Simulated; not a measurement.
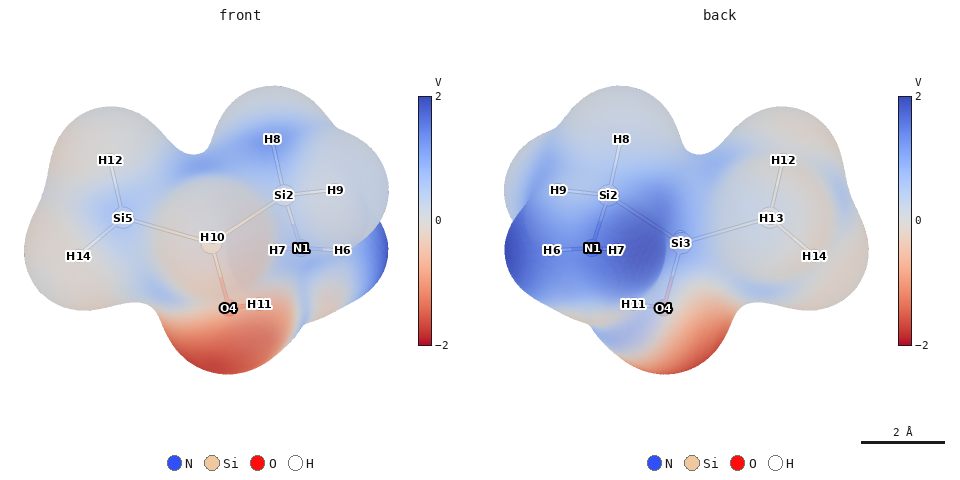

Figure. H9NOSi3 (SMILES N[SiH2][SiH](O)[SiH3]). The electrostatic potential painted on the density surface at 0.002 e/bohr³, seen from the front and from behind; red is negative and blue positive.

Level of theory: RKS PBE/def2-SVP.

```
atom    x (Å)    y (Å)    z (Å)
   N  -1.1788   0.2080   1.8973
  Si  -1.6024   0.3690   0.1686
  Si   0.2124  -0.8947  -0.6887
   O   0.5861  -1.7562   0.7197
  Si   2.0141   0.4399  -1.4289
   H  -1.9604   0.2012   2.5621
   H  -0.4640   0.8573   2.2465
   H  -1.7746   1.7900  -0.3177
   H  -2.9258  -0.3351   0.0221
   H  -0.1899  -1.8233  -1.8081
   H   0.0359  -1.3581   1.4455
   H   1.6193   1.1753  -2.6861
   H   2.3655   1.4689  -0.3828
   H   3.2496  -0.3712  -1.7207
```

**Which sites attract a positive test charge, and which a negative one?**

A positive charge is drawn to the negative regions and a negative charge to the positive ones. The most negative region (about −1.7 V) lies over O4, the most positive (about +1.9 V) over H6 and H7. O4 is a likely acceptor of a hydrogen bond.

Run time: the PBE/def2-SVP relaxation behind this (14 atoms in its input) took 81 s of wall time on 2 threads of Arm Neoverse V2, with a peak memory of 0.17 GiB. Launch command: `dft run input.yaml --threads 2 --pin off --max-ram 3072MiB --backend cpu --events-out ev --progress --plain --runs-dir out`. The host was shared with other jobs. The program was a development build.
